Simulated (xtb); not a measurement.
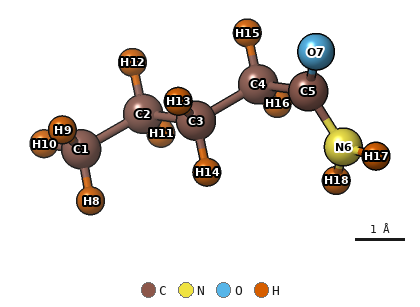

Fig. 1: The input geometry (ball-and-stick view, seen at a tilt; atoms are numbered from 1 in the order of the input).

**Geometry relaxation, with input and output: C₅H₁₁NO (part 1 of 4)**

System: C₅H₁₁NO (pentanamide), SMILES CCCCC(N)=O.
Method: GFN2-xTB (xtb 6.7.1 later snapshot).

The geometry comes from this level: GFN2-xTB.

What the program printed
```
* xtb version 6.7.1
   ID    Z sym.   atoms
    1    6 C      1-5
    2    7 N      6
    3    8 O      7
    4    1 H      8-18

           -------------------------------------------------
          |                Calculation Setup                |
           -------------------------------------------------

          program call               : xtb mol.xyz -c 0 --uhf 0 -o vtight
          coordinate file            : mol.xyz
          omp threads                :                     1

           -------------------------------------------------
          |                 G F N 2 - x T B                 |
           -------------------------------------------------

      * Hamiltonian:
        H0-scaling (s, p, d)           1.850000    2.230000    2.230000
        zeta-weighting                 0.500000
      * Dispersion:
        s8                             2.700000
        a1                             0.520000
        a2                             5.000000
        s9                             5.000000
      * Repulsion:
        kExp                           1.500000    1.000000
        rExp                           1.000000
      * Coulomb:
        alpha                          2.000000
        third order                    shell-resolved
        anisotropic                    true
        a3                             3.000000
        a5                             4.000000
        cn-shift                       1.200000
        cn-exp                         4.000000
        max-rad                        5.000000

          ...................................................
          :                      SETUP                      :
          :.................................................:
          :  # basis functions                  39          :
          :  # atomic orbitals                  39          :
          :  # shells                           25          :
          :  # electrons                        42          :
          :  max. iterations                   250          :
          :  Hamiltonian                  GFN2-xTB          :
          :  restarted?                      false          :
          :  GBSA solvation                  false          :
          :  PC potential                    false          :
          :  electronic temp.          300.0000000     K    :
          :  accuracy                    1.0000000          :
          :  -> integral cutoff          0.2500000E+02      :
          :  -> integral neglect         0.1000000E-07      :
          :  -> SCF convergence          0.1000000E-05 Eh   :
          :  -> wf. convergence          0.1000000E-03 e    :
          :  Broyden damping             0.4000000          :
          :  net charge                          0          :
          :  unpaired electrons                  0          :
          ...................................................

 iter      E             dE          RMSdq      gap      omega  full diag
   1    -23.5352036 -0.235352E+02  0.357E+00    5.22       0.0  T
   2    -23.6144080 -0.792044E-01  0.180E+00    4.88       1.0  T
   3    -23.6169412 -0.253312E-02  0.103E+00    5.12       1.0  T
   4    -23.6172128 -0.271615E-03  0.165E-01    4.99       1.0  T
   5    -23.6174607 -0.247938E-03  0.859E-02    5.06       1.0  T
   6    -23.6174793 -0.185790E-04  0.375E-02    5.05       1.0  T
   7    -23.6174798 -0.510599E-06  0.831E-03    5.05       2.8  T
   8    -23.6174800 -0.253202E-06  0.271E-03    5.05       8.7  T
   9    -23.6174801 -0.823954E-08  0.127E-03    5.05      18.6  T
  10    -23.6174801 -0.416487E-08  0.183E-04    5.05     128.9  T
  11    -23.6174801 -0.246612E-09  0.822E-05    5.05     286.7  T

   *** convergence criteria satisfied after 11 iterations ***

         #    Occupation            Energy/Eh            Energy/eV
      -------------------------------------------------------------
         1        2.0000           -0.6946984             -18.9037
       ...           ...                  ...                  ...
        15        2.0000           -0.4709410             -12.8150
        16        2.0000           -0.4495615             -12.2332
        17        2.0000           -0.4477475             -12.1838
        18        2.0000           -0.4430407             -12.0558
        19        2.0000           -0.4307185             -11.7204
        20        2.0000           -0.4179668             -11.3735
        21        2.0000           -0.3906005             -10.6288 (HOMO)
        22                         -0.2050645              -5.5801 (LUMO)
        23                          0.0100898               0.2746
        24                          0.0748188               2.0359
        25                          0.1013882               2.7589
        26                          0.1153755               3.1395
       ...                                ...                  ...
        39                          0.6524456              17.7539
      -------------------------------------------------------------
                  HL-Gap            0.1855360 Eh            5.0487 eV
             Fermi-level           -0.2978325 Eh           -8.1044 eV

 SCC (total)                   0 d,  0 h,  0 min,  0.006 sec
 SCC setup                      ...        0 min,  0.000 sec (  1.037%)
 Dispersion                     ...        0 min,  0.000 sec (  1.056%)
 classical contributions        ...        0 min,  0.000 sec (  0.176%)
 integral evaluation            ...        0 min,  0.001 sec ( 11.819%)
 iterations                     ...        0 min,  0.004 sec ( 55.384%)
 molecular gradient             ...        0 min,  0.002 sec ( 28.887%)
 printout                       ...        0 min,  0.000 sec (  1.502%)

         :::::::::::::::::::::::::::::::::::::::::::::::::::::
         ::                     SUMMARY                     ::
         :::::::::::::::::::::::::::::::::::::::::::::::::::::
         :: total energy             -23.311960062915 Eh    ::
         :: gradient norm              0.000695164293 Eh/a0 ::
         :: HOMO-LUMO gap              5.048691525013 eV    ::
         ::.................................................::
         :: SCC energy               -23.617469195534 Eh    ::
         :: -> isotropic ES            0.042851926843 Eh    ::
         :: -> anisotropic ES          0.005548744197 Eh    ::
         :: -> anisotropic XC          0.009406670203 Eh    ::
         :: -> dispersion             -0.010096217061 Eh    ::
         :: repulsion energy           0.305509132619 Eh    ::
         :: add. restraining           0.000000000000 Eh    ::
         :: total charge              -0.000000000000 e     ::
         :::::::::::::::::::::::::::::::::::::::::::::::::::::

      -----------------------------------------------------------
     |                   =====================                   |
     |                        A N C O P T                        |
     |                   =====================                   |
     |               Approximate Normal Coordinate               |
     |                Rational Function Optimizer                |
      -----------------------------------------------------------

          ...................................................
          :                      SETUP                      :
          :.................................................:
          :   optimization level         verytight          :
          :   max. optcycles                   360          :
          :   ANC micro-cycles                  20          :
          :   degrees of freedom                48          :
          :.................................................:
          :   RF solver                   davidson          :
          :   write xtbopt.log                true          :
          :   linear?                        false          :
          :   energy convergence         0.1000000E-06 Eh   :
          :   grad. convergence          0.2000000E-03 Eh/α :
          :   maximum RF displ.          1.0000000          :
          :   Hlow (freq-cutoff)         0.1000000E-01      :
          :   Hmax (freq-cutoff)         5.0000000          :
          :   S6 in model hess.         20.0000000          :
          ...................................................

generating ANC from exact Hessian ...
Using Lindh-Hessian (1995)
 Shifting diagonal of input Hessian by    7.8176708869803092E-003
 Lowest  eigenvalues of input Hessian
    0.000000    0.000000    0.000000    0.000000    0.000000    0.000000
    0.010000    0.010461    0.011514    0.015669    0.018491    0.020388
    0.023362    0.033832    0.039678    0.048348    0.053825    0.060115
 Highest eigenvalues
    1.212266    1.223146    1.275910    1.575733    1.923171    2.361235

........................................................................
.............................. CYCLE    1 ..............................
........................................................................

 iter      E             dE          RMSdq      gap      omega  full diag
   1    -23.6174801 -0.236175E+02  0.105E-05    5.05       0.0  T
   2    -23.6174801 -0.355271E-12  0.580E-06    5.05    4060.8  T
   3    -23.6174801 -0.568434E-13  0.319E-06    5.05    7390.1  T
     SCC iter.                  ...        0 min,  0.001 sec
     gradient                   ...        0 min,  0.002 sec
 * total energy  :   -23.3119601 Eh     change       -0.6610179E-10 Eh
   gradient norm :     0.0006959 Eh/α   predicted     0.0000000E+00 (-100.00%)
   displ. norm   :     0.0130642 α      lambda       -0.1681999E-05
   maximum displ.:     0.0095358 α      in ANC's #3, #4, #1, ...

........................................................................
.............................. CYCLE    2 ..............................
........................................................................

 iter      E             dE          RMSdq      gap      omega  full diag
   1    -23.6175619 -0.236176E+02  0.755E-03    5.05       0.0  T
   2    -23.6175619 -0.270619E-07  0.441E-03    5.05       5.3  T
   3    -23.6175619 -0.559350E-09  0.777E-04    5.05      30.3  T
   4    -23.6175619 -0.315533E-08  0.200E-04    5.05     118.1  T
     SCC iter.                  ...        0 min,  0.001 sec
     gradient                   ...        0 min,  0.002 sec
 * total energy  :   -23.3119619 Eh     change       -0.1885509E-05 Eh
   gradient norm :     0.0002697 Eh/α   predicted    -0.8409335E-06 ( -55.40%)
   displ. norm   :     0.0318055 α      lambda       -0.2650344E-05
   maximum displ.:     0.0220581 α      in ANC's #3, #1, #4, ...

........................................................................
.............................. CYCLE    3 ..............................
........................................................................

 iter      E             dE          RMSdq      gap      omega  full diag
   1    -23.6175648 -0.236176E+02  0.186E-02    5.05       0.0  T
   2    -23.6175649 -0.718675E-07  0.109E-02    5.05       2.2  T
   3    -23.6175649 -0.287769E-08  0.128E-03    5.05      18.5  T
   4    -23.6175649 -0.139752E-07  0.425E-04    5.05      55.4  T
   5    -23.6175649 -0.351978E-09  0.216E-04    5.05     109.1  T
     SCC iter.                  ...        0 min,  0.002 sec
     gradient                   ...        0 min,  0.002 sec
 * total energy  :   -23.3119645 Eh     change       -0.2578502E-05 Eh
   gradient norm :     0.0006418 Eh/α   predicted    -0.1327007E-05 ( -48.54%)
   displ. norm   :     0.0328623 α      lambda       -0.1725428E-05
   maximum displ.:     0.0192057 α      in ANC's #3, #1, #4, ...

........................................................................
.............................. CYCLE    4 ..............................
........................................................................

 iter      E             dE          RMSdq      gap      omega  full diag
   1    -23.6175020 -0.236175E+02  0.186E-02    5.05       0.0  T
   2    -23.6175020 -0.314103E-07  0.110E-02    5.05       2.2  T
   3    -23.6175020 -0.941351E-08  0.836E-04    5.05      28.2  T
   4    -23.6175020 -0.534832E-08  0.414E-04    5.05      57.0  T
     SCC iter.                  ...        0 min,  0.001 sec
     gradient                   ...        0 min,  0.002 sec
 * total energy  :   -23.3119663 Eh     change       -0.1742580E-05 Eh
   gradient norm :     0.0005256 Eh/α   predicted    -0.8638949E-06 ( -50.42%)
   displ. norm   :     0.0273204 α      lambda       -0.1213491E-05
   maximum displ.:     0.0183466 α      in ANC's #1, #4, #3, ...

........................................................................
.............................. CYCLE    5 ..............................
........................................................................

 iter      E             dE          RMSdq      gap      omega  full diag
   1    -23.6175306 -0.236175E+02  0.156E-02    5.05       0.0  T
   2    -23.6175306 -0.208183E-07  0.925E-03    5.05       2.5  T
   3    -23.6175306 -0.612627E-08  0.574E-04    5.05      41.1  T
   4    -23.6175306 -0.208594E-08  0.300E-04    5.05      78.5  T
     SCC iter.                  ...        0 min,  0.001 sec
     gradient                   ...        0 min,  0.002 sec
 * total energy  :   -23.3119677 Eh     change       -0.1450230E-05 Eh
   gradient norm :     0.0002583 Eh/α   predicted    -0.6055388E-06 ( -58.25%)
   displ. norm   :     0.0278906 α      lambda       -0.1208029E-05
   maximum displ.:     0.0215972 α      in ANC's #1, #4, #6, ...

........................................................................
.............................. CYCLE    6 ..............................
........................................................................

 iter      E             dE          RMSdq      gap      omega  full diag
   1    -23.6175473 -0.236175E+02  0.147E-02    5.05       0.0  T
   2    -23.6175473 -0.220386E-07  0.875E-03    5.05       2.7  T
   3    -23.6175473 -0.169667E-08  0.690E-04    5.05      34.2  T
   4    -23.6175473 -0.509730E-08  0.275E-04    5.05      85.6  T
     SCC iter.                  ...        0 min,  0.001 sec
     gradient                   ...        0 min,  0.002 sec
 * total energy  :   -23.3119692 Eh     change       -0.1432955E-05 Eh
   gradient norm :     0.0002540 Eh/α   predicted    -0.6051637E-06 ( -57.77%)
   displ. norm   :     0.0243171 α      lambda       -0.8931577E-06
   maximum displ.:     0.0191783 α      in ANC's #1, #4, #6, ...

........................................................................
.............................. CYCLE    7 ..............................
........................................................................

 iter      E             dE          RMSdq      gap      omega  full diag
   1    -23.6175368 -0.236175E+02  0.119E-02    5.05       0.0  T
   2    -23.6175368 -0.962011E-08  0.704E-03    5.05       3.3  T
   3    -23.6175368 -0.125416E-08  0.453E-04    5.05      52.0  T
   4    -23.6175368 -0.217209E-08  0.193E-04    5.05     122.0  T
     SCC iter.                  ...        0 min,  0.001 sec
     gradient                   ...        0 min,  0.002 sec
 * total energy  :   -23.3119702 Eh     change       -0.1091870E-05 Eh
   gradient norm :     0.0003761 Eh/α   predicted    -0.4469937E-06 ( -59.06%)
   displ. norm   :     0.0235478 α      lambda       -0.7183912E-06
   maximum displ.:     0.0178666 α      in ANC's #1, #4, #2, ...
```

The xtb run behind this (18 atoms in its input) took 0.09 s of wall time on one thread of Arm Neoverse V2. The command was `xtb mol.xyz -c 0 --uhf 0 -o vtight > run.log`. The host was shared, so the time is rough.
